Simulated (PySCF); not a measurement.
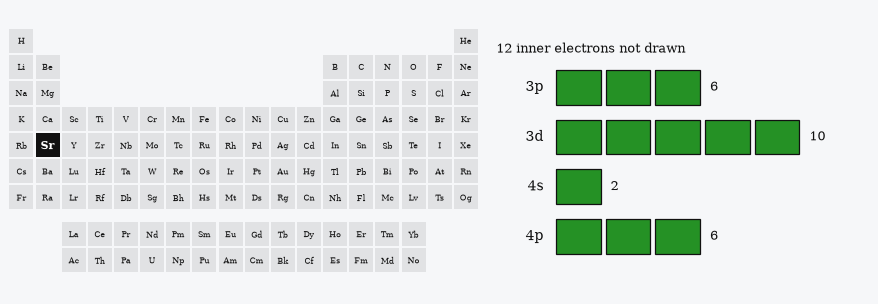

**Figure 1.** Left, the place of strontium in the periodic table; right, the outer shells of the nominal configuration: a box for each of the 2l + 1 orbitals, shaded by the share of the shell that is filled, with the electron count at the right.

Run report: Sr²⁺, atomic calculation

System: Sr²⁺, configuration 1s2 2s2 2p6 3s2 3p6 3d10 4s2 4p6, multiplicity 1.
Method: unrestricted BP86, STO-3G, non-relativistic, point nucleus (PySCF).

**What the run reported**

| quantity | value |
| --- | --- |
| outcome | converged |
| total energy | −3100.3441 hartree |
| kinetic energy | 3095.7259 hartree |
| SCF iterations | 5 |
| hardware | 1 thread of Arm Neoverse V2, 23 GiB of memory available, shared host |

**What is odd here**

The input is odd on purpose: minimal basis. The program ran to the end. Its numbers are those of this setting; this run alone doesn't show how far the oddity moves them. Relativity is left out, which matters for an atom this heavy.

**The input**
```python
from pyscf import gto, scf, dft, mp, cc
import basis_set_exchange as bse
mol = gto.M(atom="Sr 0 0 0", charge=2, spin=0, symmetry="D2h",
            basis=gto.basis.parse(bse.get_basis("STO-3G", elements=["Sr"], fmt="nwchem", header=False)))
mf = dft.UKS(mol, xc="B88,P86")
mf.irrep_nelec = {'Ag': (6, 6), 'B1g': (1, 1), 'B2g': (1, 1), 'B3g': (1, 1), 'B1u': (3, 3), 'B2u': (3, 3), 'B3u': (3, 3)}
mf.kernel()
```

The script is an equivalent of what the driver set up; the driver started from orbitals of its own, so the log can be shorter than this script's would be, and it computed the properties (radii, ⟨L²⟩, response) afterwards. It held the occupations shell by shell, which the script's counts by irreducible representation don't always enforce.

The run was one of a batch that the task file lists, launched with:
```bash
OMP_NUM_THREADS=1 python <driver script> TASK.json OUT
```

**Output (extracts)**
```
damping factor = 0
level_shift factor = 0
DIIS = <class 'pyscf.scf.diis.CDIIS'>
diis_start_cycle = 1
diis_space = 10
diis_damp = 0
SCF conv_tol = 1e-09
SCF conv_tol_grad = None
number electrons alpha = 18  beta = 18
XC functionals = B88,P86
    A. D. Becke.,  Phys. Rev. A 38, 3098 (1988)
    J. P. Perdew.,  Phys. Rev. B 33, 8822 (1986)
cycle= 1 E= -3100.34410930965  delta_E= -0.00295  |g|= 0.00351  |ddm|= 0.0407
cycle= 2 E= -3100.3441157983  delta_E= -6.49e-06  |g|= 0.000988  |ddm|= 0.00644
cycle= 3 E= -3100.34411643621  delta_E= -6.38e-07  |g|= 5.97e-05  |ddm|= 0.00163
cycle= 4 E= -3100.34411643836  delta_E= -2.15e-09  |g|= 4.02e-09  |ddm|= 8.94e-05
cycle= 5 E= -3100.34411643836  delta_E= 9.09e-13  |g|= 2.14e-09  |ddm|= 3e-09
converged SCF energy = -3100.34411643836  <S^2> = -3.5527137e-15  2S+1 = 1
```

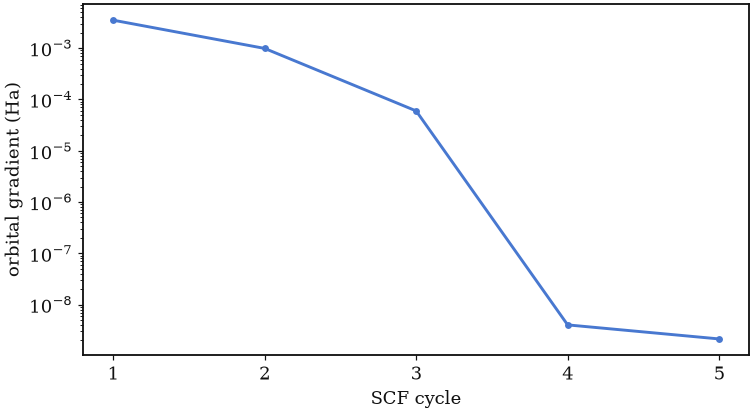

**Figure 2.** Convergence: orbital gradient against the SCF cycle. The residual falls at every step. It goes from 0.0035 to 2.1×10⁻⁹ in 5 steps.

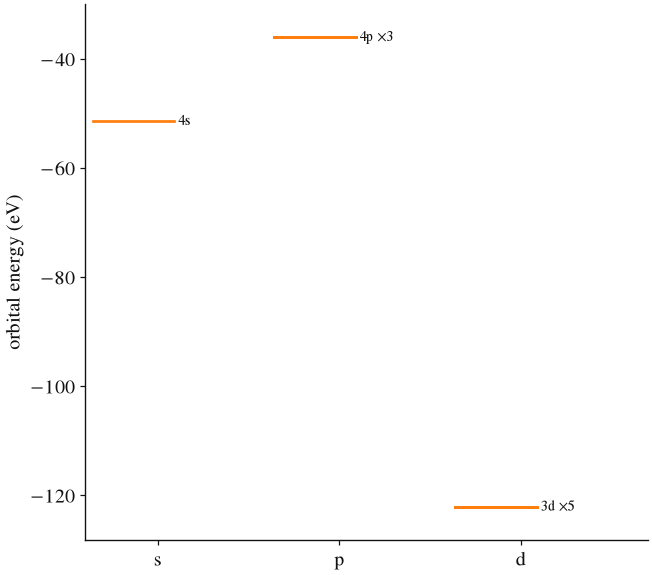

**Figure 3.** Orbital energies of the mean field, from the top down to −122.2 eV, by angular momentum; ×n counts the orbitals under one label. The highest filled orbital is 4p at −36.1 eV, the lowest empty one s at −12.5 eV.

Run time: the PySCF run behind this took 0.2 s on one thread of Arm Neoverse V2. The machine was shared, so the time is rough. Work shared with other runs, such as the integrals, isn't counted.
